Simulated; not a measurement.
# Calculations on C2H6O3Si

## 1. Relaxation

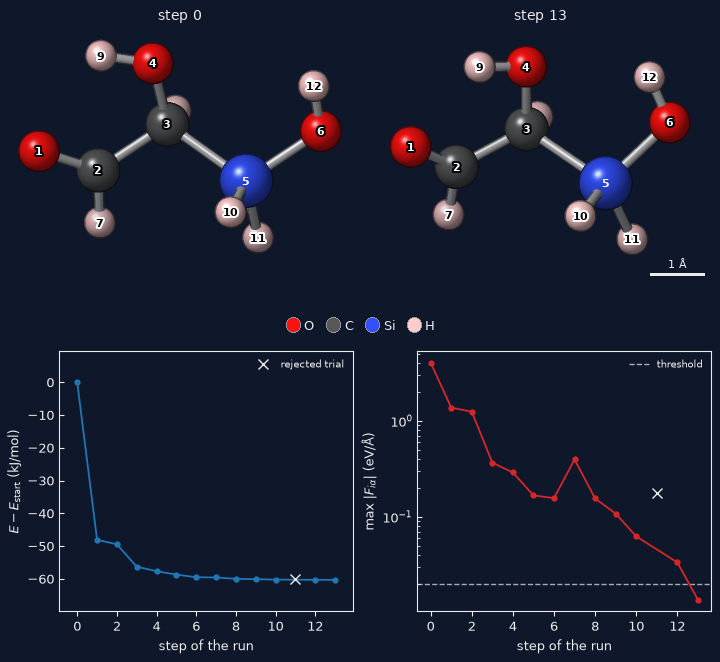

First and last geometry of a relaxation of C2H6O3Si, with the history of the run. A ball-and-stick model, seen at a tilt.

The run was meant to prepare an end point of a later path (hydrogen shift) calculation, from a guessed geometry; whether the relaxed structure still is that end point isn't judged here.

Theory: RKS PBE0/def2-SVP.

Input file:
```yaml
crystal:
  periodic: [false, false, false]
  atoms:
    - { symbol: O, position_ang: [1.201, -1.7857, 1.6488] }
    - { symbol: C, position_ang: [0.7852, -1.4371, 0.5013] }
    - { symbol: C, position_ang: [-0.3819, -0.4539, 0.239] }
    - { symbol: O, position_ang: [-0.7497, 0.0719, 1.5076] }
    - { symbol: Si, position_ang: [0.1438, 0.8421, -1.0397] }
    - { symbol: O, position_ang: [-1.0327, 2.0233, -1.2406] }
    - { symbol: H, position_ang: [1.2632, -1.9103, -0.383] }
    - { symbol: H, position_ang: [-1.1348, -1.0245, -0.1745] }
    - { symbol: H, position_ang: [-0.4149, -0.4782, 2.2528] }
    - { symbol: H, position_ang: [1.3882, 1.536, -0.5766] }
    - { symbol: H, position_ang: [0.3985, 0.185, -2.2994] }
    - { symbol: H, position_ang: [-1.389, 2.3764, -0.4015] }
basis:
  gaussian: { orbitals: def2-SVP }
hamiltonian:
  xc: pbe0
relax:
  f_tol: 0.02
  max_steps: 50
output:
  orbitals: {}
```

Launched with:
```bash
dft run input.yaml --threads 2 --pin off --max-ram 3072MiB --backend cpu --events-out ev --progress --plain --runs-dir out
```

> Read the history and describe the run.

It converged. H12 moves most after the best rigid fit: 0.49 Å. By element the largest moves are H 0.49 Å, O 0.34 Å, C 0.13 Å, Si 0.06 Å. Near-neighbour distances that change, for instance: C3–H8 1.031 → 1.109 Å, C2–C3 1.548 → 1.485 Å, O1–C2 1.269 → 1.209 Å, Si5–H11 1.443 → 1.488 Å. Bond angles that change, for instance: O4–C3–Si5 114.9° → 103.1°, C3–O4–H9 112.4° → 104.5°, C3–Si5–O6 111.6° → 104.1°. Among other motions, torsion angles change about C3–O4 by about 25°. Over 12 accepted moves (13 points after the start) the energy falls by 60.3 kJ/mol. The largest force component goes from 4.1 to 0.014 eV/Å. The line search rejected the trial step at point 11 of the run, counted from 0.

## 2. Relaxation

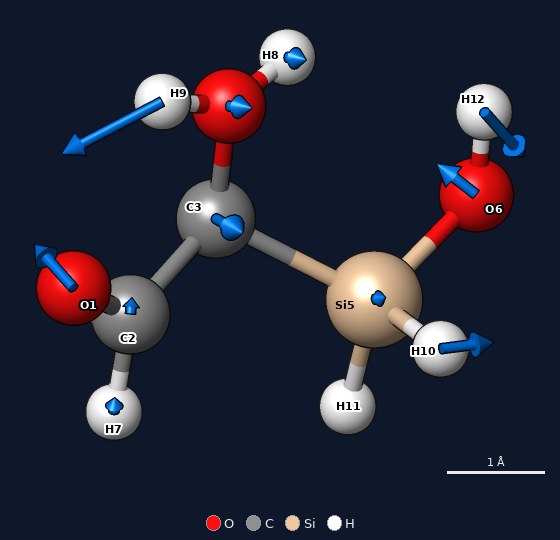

This is a relaxation of C2H6O3Si. The starting structure is drawn; blue arrows show the displacements, at their true length. The two geometries are superimposed by the best rigid fit.

A ball-and-stick model, seen at a tilt.

The run was meant to prepare an end point of a later path (hydrogen shift) calculation, from a guessed geometry; whether the relaxed structure still is that end point isn't judged here.

Computed with an electronic-structure code, RKS PBE0/def2-SVP.

The input:
```yaml
crystal:
  periodic: [false, false, false]
  atoms:
    - { symbol: O, position_ang: [1.201, -1.7857, 1.6488] }
    - { symbol: C, position_ang: [0.7852, -1.4371, 0.5013] }
    - { symbol: C, position_ang: [-0.3819, -0.4539, 0.239] }
    - { symbol: O, position_ang: [-0.7497, 0.0719, 1.5076] }
    - { symbol: Si, position_ang: [0.1438, 0.8421, -1.0397] }
    - { symbol: O, position_ang: [-1.0327, 2.0233, -1.2406] }
    - { symbol: H, position_ang: [1.2632, -1.9103, -0.383] }
    - { symbol: H, position_ang: [-1.44771, 0.69697, 1.18796] }
    - { symbol: H, position_ang: [-0.4149, -0.4782, 2.2528] }
    - { symbol: H, position_ang: [1.3882, 1.536, -0.5766] }
    - { symbol: H, position_ang: [0.3985, 0.185, -2.2994] }
    - { symbol: H, position_ang: [-1.389, 2.3764, -0.4015] }
basis:
  gaussian: { orbitals: def2-SVP }
hamiltonian:
  xc: pbe0
relax:
  f_tol: 0.02
  max_steps: 50
```

Launched with:
```bash
dft run input.yaml --threads 2 --pin off --max-ram 3072MiB --backend cpu --events-out ev --progress --plain --runs-dir out
```

> Which element moves most?

Hydrogen: up to 1.20 Å, against 0.75 Å for oxygen.

> What did the optimiser do to the structure, and how much energy did it gain?

The largest move after the best rigid fit is that of H9, 1.20 Å. Largest moves by element: H 1.20 Å, O 0.75 Å, C 0.62 Å, Si 0.16 Å. Near-neighbour distances that change, for instance: O1–H9 2.165 → 0.970 Å, O4–H9 0.985 → 2.152 Å, C2–C3 1.548 → 1.347 Å, O1–C2 1.269 → 1.340 Å. New bonds form, among them: O1–H9 (2.16 → 0.97 Å). Bonds break, among them: O4–H9 (0.98 → 2.15 Å). Among the angles between lasting bonds that change: C2–C3–Si5 109.8° → 127.2°, C3–Si5–O6 111.6° → 100.2°, C2–C3–O4 106.2° → 116.2°. Among other motions, torsion angles change about Si5–O6 by about 110°. Over 19 accepted moves (20 points after the start) the energy falls by 3.659 eV. The largest force component goes from 4.5 to 0.012 eV/Å. The line search rejected the trial step at point 17 of the run, counted from 0.

## 3. Path

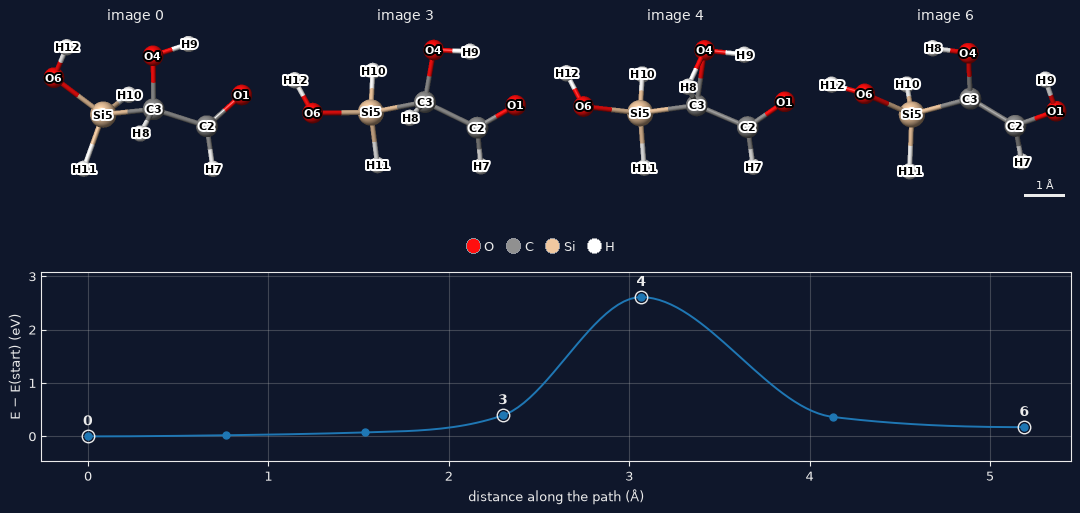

NEB run on C$_{2}$H$_{6}$O$_{3}$Si. Images are numbered from 0 (start) to 6 (end). A ball-and-stick model, seen from a free direction.

Theory: RKS PBE0/def2-SVP. Run with 5 movable images; climbing image; force threshold 0.05 eV/Å; iteration limit 58; starting path through a guess of the saddle point.

> What happens along the path, and what is the barrier?

Forward barrier 2.61 eV, backward barrier 2.44 eV, with image 4 at the top; the reaction energy is +0.17 eV. Breaking: C3–H8 (1.11 → 1.29 at the top → 1.91 Å), O4–H9 (0.98 → 1.02 at the top → 2.15 Å). Forming: O1–H9 (2.00 → 1.62 at the top → 0.97 Å), O4–H8 (2.09 → 1.17 at the top → 0.97 Å). The band converged in 23 iterations. The largest component of the band force went from 30 to 0.035 eV/Å. The climbing image converged on the top of the path. Its vibrational analysis gives 2 imaginary modes over 30i cm⁻¹, so it isn't confirmed as a transition state.

Wall time of the runs: PBE0/def2-SVP relaxation (2 runs, 12 atoms), 55 to 78 s each; PBE0/def2-SVP vibrational analysis, 3.1 min; PBE0/def2-SVP path search (12 atoms), 6.9 min. They ran on 2 threads of Intel Xeon Platinum 8259CL (Skylake/Cascade Lake). The times give a sense of scale, and aren't a controlled comparison. The hosts were shared, and the program was a development build.
